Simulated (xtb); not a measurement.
# Geometry relaxation, with input and output: CH₃AlBrN (part 4 of 4)

The same run, continued: CH₃AlBrN, SMILES C#[N+][AlH2-][Br]; GFN2-xTB, GBSA solvent methanol (xtb 6.7.1). The geometry comes from this level: GFN2-xTB.

Geometry of the input (Å):
```
C  -1.2234  -0.1887  1.4217
N  -0.2727  -0.0094  0.8169
Al 0.8515  0.2880  -0.8346
Br 0.5502  -1.7720  -1.7314
H  -2.0968  -0.3560  1.9987
H  2.2482  0.6224  -0.2852
H  -0.0570  1.4157  -1.3860
```

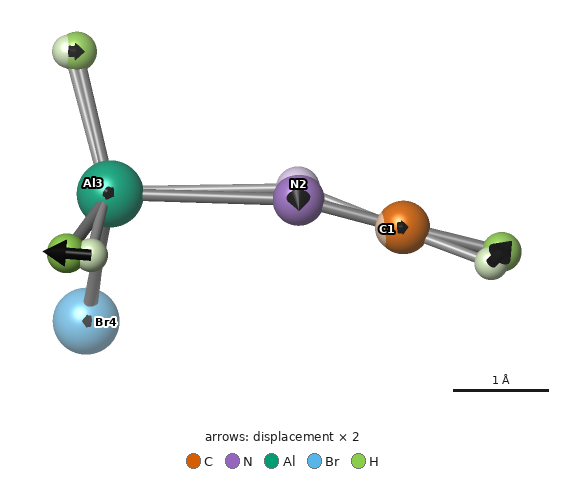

Start (faint) and end (solid) with the displacements as black arrows, magnified 2 times (ball-and-stick view, seen at a tilt). The two geometries are laid on each other by the best rigid fit. The atom that moves furthest after the best rigid fit is H7 (0.26 Å). Largest moves by element: H 0.26 Å, N 0.16 Å, C 0.06 Å, Al 0.05 Å, Br 0.05 Å. Among the contacts that change: N2–Al3 2.020 → 1.990 Å, Al3–H6 1.538 → 1.555 Å, Al3–H7 1.550 → 1.559 Å, C1–H5 1.060 → 1.068 Å. Among the angles that change: C1–N2–Al3 157.0° → 166.8°, N2–Al3–H7 94.1° → 102.0°, H6–Al3–H7 120.1° → 116.6°. The energy falls by 0.77 kcal/mol in 17 geometry steps. (Atoms are counted from 1 in the order of the input.)

### Key numbers

```tsv
quantity	value
outcome	converged
electrons treated	22
total energy	−11.801785 hartree
dispersion energy	−0.005054 hartree
solvation energy	−0.026426 hartree
basis functions	31
HOMO	−11.60 eV
LUMO	−8.95 eV
dipole moment	9.37 D
peak memory	0.074 GiB
```

### Notes

Settings noted for this run: method = gfn2-xtb; task = optimise; x = {"accuracy": 3}; partner = base; sm = GBSA; solvent = methanol; opt_level = tight.

The xtb run behind this (7 atoms in its input) took 0.09 s on one thread of Arm Neoverse V1. Launch command: `xtb struc.xyz --gbsa methanol reference --acc 3 --opt tight --gfn 2 -P 1 | tee struc.out`. The host was shared with other jobs, which can slow a run.
